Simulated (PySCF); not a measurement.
**C$_{4}$H$_{8}$FS (charge +1): density, localisation and related maps**

```xyz
14

C    -2.3274    0.3115    0.1390
C    -1.1382   -0.1746   -0.1469
S     0.3070    0.1599    0.8987
C     1.2055   -1.3265    0.3397
C     1.0493    1.1968   -0.4847
F     0.3094    2.3084   -0.6014
H    -2.5233    0.9129    1.0113
H    -3.1677    0.1298   -0.5121
H    -0.9248   -0.7814   -1.0106
H     0.7759   -2.1914    0.8422
H     1.1339   -1.4524   -0.7342
H     2.2482   -1.2456    0.6396
H     2.0719    1.4827   -0.2155
H     1.0019    0.6450   -1.4260
```

Geometry: GFN2-xTB, coordinate held.

The calculation used PBE0/pcSseg-1, SCF density, gas phase, non-relativistic in PySCF 2.14.0.

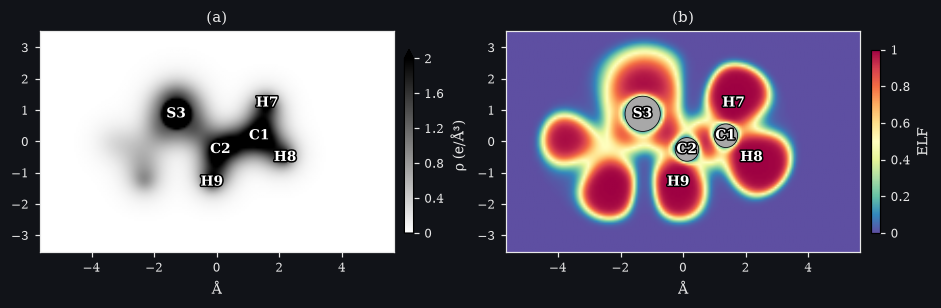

Figure 1. (a) electron density; (b) ELF on the plane of atoms S3, C2 and H9. Grey discs cover the atomic cores in the ELF map.

Question: Read the bonding off the picture.

Answer: The plane passes through C, S and H nuclei.
C–C (1.32 Å): the density is about 2.4 e/Å³ at the midpoint; the ELF peaks at about 0.90 between the atoms; a short, multiple covalent bond.
C–S (1.81 Å): the density is about 1.3 e/Å³ at the midpoint; the ELF peaks at about 0.95 between the atoms; a shared electron pair.
C–H (1.08 Å): ρ is about 2.1 e/Å³ halfway; the ELF climbs to about 1 towards the hydrogen, as it does in any bond to H (an ordinary covalent bond to hydrogen).
The ELF also peaks beside S3, away from the bonds: lone-pair regions.

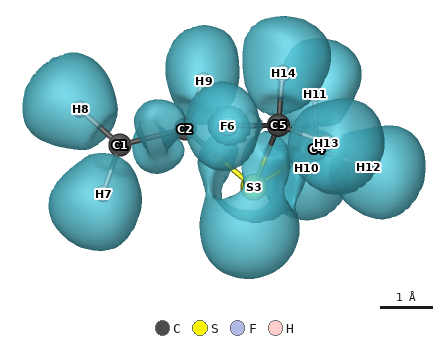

Figure 2. Isosurface of the electron localisation function at 0.75 (cyan), seen from one side. Only the valence region is drawn (cores and ρ < 0.01 e/Å³ removed).

Question: Identify the bonds, lone pairs and shells in this picture.

Answer: The ELF exceeds this value in one region between bonded C–C atoms (shared pairs), eight regions around hydrogen nuclei, one region on F in which the atom's valence shell and bonds are merged and one region on S in which the atom's valence shell and bonds are merged. Profiles from the grid: C–F (1.34 Å): the ELF peaks at about 0.85 between the atoms (a shared but strongly polarised pair).

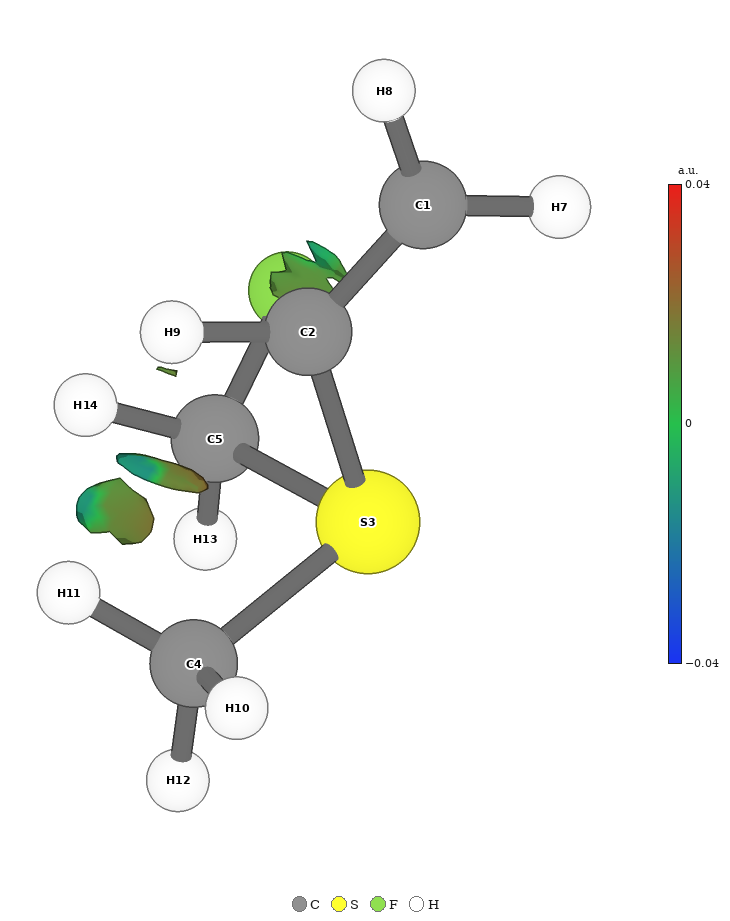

Figure 3. Non-covalent interaction (NCI) plot: the surface where the reduced density gradient is 0.5, for densities under 0.05 a.u., coloured by sign(λ₂)ρ; seen at an oblique angle.

Question: Identify the weak interactions.

Answer: Between H11 and C4 on one side and H9 and C2 on the other: a weak contact, attractive (blue-green) on one side and crowded (olive to red) on the other; between C2 and S3 on one side and F6 and C5 on the other: a weak contact (green); near H14, H11 and C5: mostly steric crowding (olive to red).

Cost: the PBE0/pcSseg-1 NMR shielding run behind this (14 atoms in its input) took 18 s (wall time) on one thread of Intel Xeon Platinum 8488C, with a peak memory of 0.71 GiB. The host was shared, so the time is rough.
